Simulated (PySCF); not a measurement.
Consider C5H8.

Input file:

```
{"job": {"xc": "PBE0", "basis": "pcSseg-1", "kind": "nmr", "pop": true}, "charge": 0, "multiplicity": 1}
C      2.624182     0.472363     0.687821
C      1.542374    -0.258025     0.381641
C      0.193793     0.269876     0.274868
C     -0.884062    -0.470408    -0.033315
C     -2.277204     0.042213    -0.150527
H      3.618087     0.024244     0.755507
H      2.546744     1.546950     0.881397
H      1.658715    -1.332705     0.194003
H      0.068031     1.344454     0.461368
H     -0.737735    -1.543342    -0.216544
H     -2.686811    -0.142245    -1.158461
H     -2.331837     1.122669     0.048108
H     -2.952443    -0.470978     0.555400
```

Run with:

```sh
OMP_NUM_THREADS=1 python ens_run.py task.json out
```

Geometry: PBE0-D3(BJ)/def2-SVP.

These are results of PySCF 2.14.0, PBE0/pcSseg-1, SCF density, gas phase, non-relativistic, not measurements.

What can the converged electron density and electron localisation function tell about the bonding?

Answer. C–C (1.34 Å): ρ is about 2.3 e/Å³ halfway; the ELF peaks at about 0.95 between the atoms: a multiple bond.
C–H (1.09 Å): the density is about 2 e/Å³ at the midpoint; the ELF climbs to about 1 towards the hydrogen, as it does in any bond to H; an ordinary covalent bond to hydrogen.
C–C (1.45 Å): ρ at the midpoint is about 1.9 e/Å³; the ELF peaks at about 0.95 between the atoms (a covalent bond).

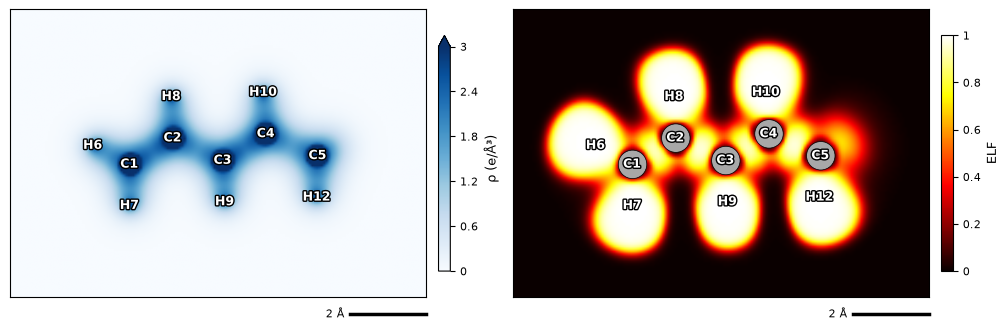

Computed electron density and electron localisation function on the plane of atoms C5, C4 and H10, in this order. Grey discs cover the atomic cores in the ELF map. 

Timing: the PBE0/pcSseg-1 NMR shielding run behind this (13 atoms in its input) took 15 s of wall time on one thread of Arm Neoverse V1, with a peak memory of 0.59 GiB. The host was shared with other jobs, which can slow a run.
